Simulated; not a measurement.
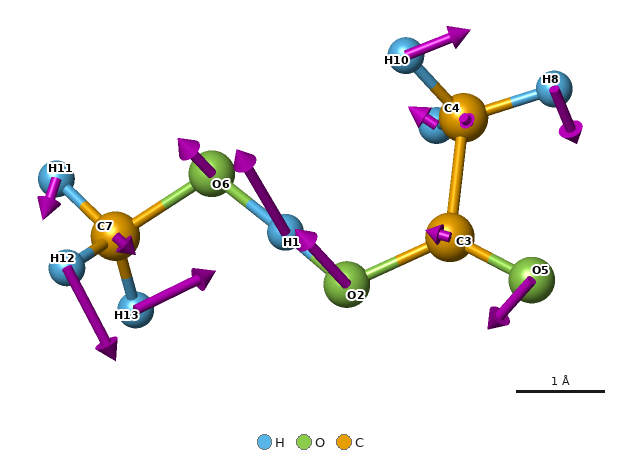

This is a constrained relaxation of C₃H₇O₃ (multiplicity 2). The starting structure is drawn; purple arrows show the displacements, 3 times their true length. The two geometries are superimposed by the best rigid fit.

Style: ball-and-stick. Shown at a tilt.

The reaction that was planned forms H1–O6 and breaks H1–O2 (atoms numbered from 1 in input order).

The calculation used UKS PBE0-D4/def2-SVP. (held fixed: the distance between atoms 1 (H) and 6 (O), the distance between atoms 1 (H) and 2 (O), counting from 1; force threshold 0.04 eV/Å; at most 150 steps)

Describe the change and its energy.

Over 11 geometry steps the energy falls by 14.3 kJ/mol. Largest force component left free by the constraints: 1.8 eV/Å at the start, 0.038 eV/Å at the end. The atom that moves furthest after the best rigid fit is an H atom (0.48 Å). By element the largest moves are H 0.48 Å, O 0.35 Å, C 0.11 Å. Some distances before and after: C–O 1.297 → 1.329 Å, C–C 1.531 → 1.511 Å, C–O 1.345 → 1.363 Å, C–H 1.087 → 1.100 Å. Among the angles between lasting bonds that change: O–C–O 125.1° → 120.0°, C–C–O 119.9° → 123.5°, C–C–H 109.0° → 111.0°. The run took about 2.1 core-minutes on a shared host.

Hardware used: 2 threads of AMD EPYC 7R13. The machine was shared with other jobs. The program was a development build.
